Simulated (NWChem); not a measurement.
**Run report: C2H4S3Si, single-point calculation**

System: C2H4S3Si.
Method: MP2/6-31+G*, RHF (NWChem 7.3.0).

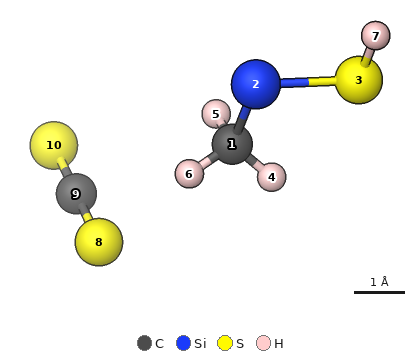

Fig. 1: The structure as given in the input (ball-and-stick view, seen at a tilt; atoms are numbered from 1 in the order of the input). Bond lengths as drawn: C–H 1.09 to 1.10 Å, C–S 1.55 Å, C–Si 1.90 Å, H–S 1.34 Å and S–Si 2.13 Å.

## Input
```
start nw
title "C2H4S3Si energy"
memory 2200 mb
geometry units atomic noautosym nocenter noautoz
   C  -1.59045020  1.18982826 -0.47760938
   Si  0.97485302  0.43733932  1.91988615
   S   2.49287001 -2.71755845 -0.07037340
   H  -2.25185434 -0.39451812 -1.62259444
   H  -0.80356824  2.61638251 -1.76470184
   H  -3.20370939  2.07667673  0.46026169
   H   4.38184025 -3.20813135  1.55516901
   S  -6.96719345  4.86666838 -0.85857817
   C  -5.64880713  6.89748146 -2.50139268
   S  -4.33040190  8.92829453 -4.14420719
end
basis spherical bse
   * library 6-31+G*
end
scf
   singlet
   rhf
   thresh 1e-08
   maxiter 80
   print low
end
mp2
   freeze core 22
   tight
end
task mp2 energy
```

Hardware: 1 thread of Intel Xeon @ 2.50GHz (Skylake/Cascade Lake), 16 GiB of memory available, shared host.

Command:
```bash
nwchem nw.nw > nw.out
```

## Log
```
Northwest Computational Chemistry Package (NWChem) 7.3.0
             --------------------------------------------------------

           Job information
           ---------------

    nwchem branch   = 7.3.0
    use scalapack   = T
    input           = nw.nw
    prefix          = nw.
    data base       = ./nw.db
    status          = startup
    nproc           =        1

           Memory information
           ------------------

    heap     =     72089598 doubles =      550.0 Mbytes
    stack    =     72089595 doubles =      550.0 Mbytes
    global   =    144179200 doubles =     1100.0 Mbytes (distinct from heap & stack)
    total    =    288358393 doubles =     2200.0 Mbytes
    verify   = yes
    hardfail = no

           Directory information
           ---------------------

  0 permanent = .
  0 scratch   = .

                                NWChem Input Module
                                -------------------

                                  C2H4S3Si energy
                                  ---------------

                             Geometry "geometry" -> ""
                             -------------------------

 Output coordinates in a.u. (scale by  1.000000000 to convert to a.u.)

  No.       Tag          Charge          X              Y              Z
 ---- ---------------- ---------- -------------- -------------- --------------
    1 C                    6.0000    -1.59045020     1.18982826    -0.47760938
    2 Si                  14.0000     0.97485302     0.43733932     1.91988615
    3 S                   16.0000     2.49287001    -2.71755845    -0.07037340
    4 H                    1.0000    -2.25185434    -0.39451812    -1.62259444
    5 H                    1.0000    -0.80356824     2.61638251    -1.76470184
    6 H                    1.0000    -3.20370939     2.07667673     0.46026169
    7 H                    1.0000     4.38184025    -3.20813135     1.55516901
    8 S                   16.0000    -6.96719345     4.86666838    -0.85857817
    9 C                    6.0000    -5.64880713     6.89748146    -2.50139268
   10 S                   16.0000    -4.33040190     8.92829453    -4.14420719

      Atomic Mass
      -----------

      C                 12.000000
      Si                27.976930
      S                 31.972070
      H                  1.007825

 Effective nuclear repulsion energy (a.u.)     388.2214738010

            Nuclear Dipole moment (a.u.)
            ----------------------------
        X                 Y               Z
 ---------------- ---------------- ----------------
  -172.5404988600   232.9754899300   -73.5380120000

            XYZ format geometry
            -------------------
    10
 geometry
 C                    -0.84163006     0.62963005    -0.25274002
 Si                    0.51587004     0.23143002     1.01596007
 S                     1.31917009    -1.43807010    -0.03724000
 H                    -1.19163008    -0.20877001    -0.85864006
 H                    -0.42523003     1.38453010    -0.93384006
 H                    -1.69533012     1.09893008     0.24356001
 H                     2.31877017    -1.69767012     0.82296006
 S                    -3.68688026     2.57533019    -0.45434003
 C                    -2.98922022     3.64999026    -1.32368010
 S                    -2.29155016     4.72465034    -2.19302016

 ==============================================================================
                                internuclear distances
 ------------------------------------------------------------------------------
       center one      |      center two      | atomic units |       a.u.
 ------------------------------------------------------------------------------
    2 Si               |   1 C                |     3.59096  |     3.59096
    3 S                |   2 Si               |     4.02727  |     4.02727
    4 H                |   1 C                |     2.06364  |     2.06364
    5 H                |   1 C                |     2.07626  |     2.07626
    6 H                |   1 C                |     2.06609  |     2.06609
    7 H                |   3 S                |     2.53993  |     2.53993
    9 C                |   8 S                |     2.92595  |     2.92595
   10 S                |   9 C                |     2.92596  |     2.92596
 ------------------------------------------------------------------------------
                         number of included internuclear distances:          8
 ==============================================================================

 ==============================================================================
                                 internuclear angles
 ------------------------------------------------------------------------------
        center 1       |       center 2       |       center 3       |  degrees
 ------------------------------------------------------------------------------
    2 Si               |   1 C                |   4 H                |   116.01
    2 Si               |   1 C                |   5 H                |   106.69
    2 Si               |   1 C                |   6 H                |   110.16
    4 H                |   1 C                |   5 H                |   107.76
    4 H                |   1 C                |   6 H                |   109.34
    5 H                |   1 C                |   6 H                |   106.40
    1 C                |   2 Si               |   3 S                |    95.94
    2 Si               |   3 S                |   7 H                |    96.62
    8 S                |   9 C                |  10 S                |   180.00
 ------------------------------------------------------------------------------
                            number of included internuclear angles:          9
 ==============================================================================

 Summary of "ao basis" -> "" (spherical)
 ------------------------------------------------------------------------------
       Tag                 Description            Shells   Functions and Types
 ---------------- ------------------------------  ------  ---------------------
 *                          6-31+G*                   on all atoms

                      Basis "ao basis" -> "ao basis" (spherical)
                      -----
  [basis functions not shown]

 Summary of "ao basis" -> "ao basis" (spherical)
 ------------------------------------------------------------------------------
       Tag                 Description            Shells   Functions and Types
 ---------------- ------------------------------  ------  ---------------------
 C                          6-31+G*                  8       18   4s3p1d
 Si                         6-31+G*                 10       22   5s4p1d
 S                          6-31+G*                 10       22   5s4p1d
 H                          6-31+G*                  2        2   2s

                                 NWChem SCF Module
                                 -----------------

                                  C2H4S3Si energy

  ao basis        = "ao basis"
  functions       =   132
  atoms           =    10
  closed shells   =    39
  open shells     =     0
  charge          =   0.00
  wavefunction    = RHF
  input vectors   = atomic
  output vectors  = ./nw.movecs
  use symmetry    = F
  symmetry adapt  = F

 Forming initial guess at       0.1s

 Starting SCF solution at       1.9s

       Final RHF  results
       ------------------

         Total SCF energy =  -1559.491682908413
      One-electron energy =  -2927.701034895886
      Two-electron energy =    979.987878186475
 Nuclear repulsion energy =    388.221473800998

        Time for solution =    111.2s

                   NWChem MP2 Semi-direct Energy/Gradient Module
                   ---------------------------------------------

                                  C2H4S3Si energy

  Basis functions       =    132
  Molecular orbitals    =    132
  Frozen core           =     22
  Frozen virtuals       =      0
  Active alpha occupied =     17
  Active beta occupied  =     17
  Active alpha virtual  =     93
  Active beta virtual   =     93
  Use MO symmetry       = F
  Use skeleton AO sym   = F

  AO/Fock/Back tols     =   1.0D-11  1.0D-11  1.0D-11

 GA uses MA = F    GA memory limited = T

 Available:
  local mem=  1.26D+08
 global mem=  1.44D+08
 local disk=  0.00D+00
   1 passes of  17:        3145728                      75860                  41871966.
   1 passes of  17: M    126151385           G      144144352           F     123005657.

 Semi-direct pass number   1 of   1  for RHF alpha+beta  at      113.2s
 Done moints_semi at      127.7s
 Done maket at      129.0s
 Done multipass loop at      129.0s

          -------------------------------------------
          SCF energy               -1559.491682908413
          Correlation energy          -0.709430354797
          Singlet pairs               -0.438427536892
          Triplet pairs               -0.271002817905
          Total MP2 energy         -1560.201113263210
          -------------------------------------------

          ---------------------------------------------------
                    Spin Component Scaled (SCS) MP2
          Same spin pairs                     -0.180668545270
          Same spin scaling factor             0.333333333333
          Opposite spin pairs                 -0.528761809527
          Opposite spin scaling fact.          1.200000000000
          SCS-MP2 correlation energy          -0.694737019856
          Total SCS-MP2 energy             -1560.186419928270
          ---------------------------------------------------

 -----------------------
 Task  times  cpu:      129.0s     wall:      129.0s
 Total times  cpu:      129.0s     wall:      129.0s
```

## Summary

```tsv
quantity	value
outcome	converged
total energy	−1560.201113 hartree
SCF energy	−1559.491683 hartree
correlation energy	−0.709430 hartree
basis functions	132
wall time	2.2 min
peak memory	0.6 GiB
```
